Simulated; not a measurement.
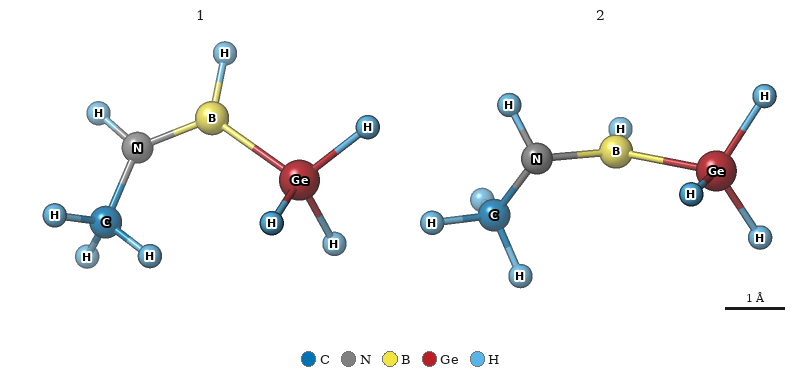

Two geometries of CH8BGeN, drawn at one scale. One is the start of a relaxation, the other its converged end. Style: ball-and-stick. Shown from a free direction.

Method: RKS PBE0-D4/def2-SVP. Set-up: no spin polarisation; force threshold 0.015 eV/Å; at most 40 steps.

### Which geometry has the lower energy?

Structure 1 is the relaxed one. The run was meant to prepare an end point of a later path (torsion) calculation, from a guessed geometry; whether the relaxed structure still is that end point isn't judged here. The largest move after the best rigid fit is that of an H atom, 1.48 Å. Largest moves by element: H 1.48 Å, N 0.88 Å, B 0.58 Å, C 0.34 Å, Ge 0.33 Å. Some distances before and after: B–N 1.504 → 1.388 Å, C–H 1.176 → 1.103 Å, B–Ge 2.007 → 2.071 Å, Ge–H 1.493 → 1.548 Å. Among the angles between lasting bonds that change: C–N–B 107.8° → 129.3°, B–N–H 106.2° → 117.5°, B–Ge–H 105.4° → 113.7°. Among other motions, groups turn about B–Ge by about 45°. After 14 accepted moves (15 points after the start) the energy has fallen by 1.941 eV. Largest force component: 2.6 eV/Å at the start, 0.011 eV/Å at the end. The line search rejected the trial step at point 14 of the run, counted from 0.

Time and hardware: the PBE0-D4/def2-SVP relaxation behind this (12 atoms in its input) took 46 s of wall time on 2 threads of Intel Xeon Platinum 8488C (Sapphire Rapids), with a peak memory of 0.29 GiB. Command: `dft run input.yaml --threads 2 --pin off --max-ram 3072MiB --backend cpu --events-out ev --progress --plain --runs-dir out`. The host was shared, and the program was a development build.
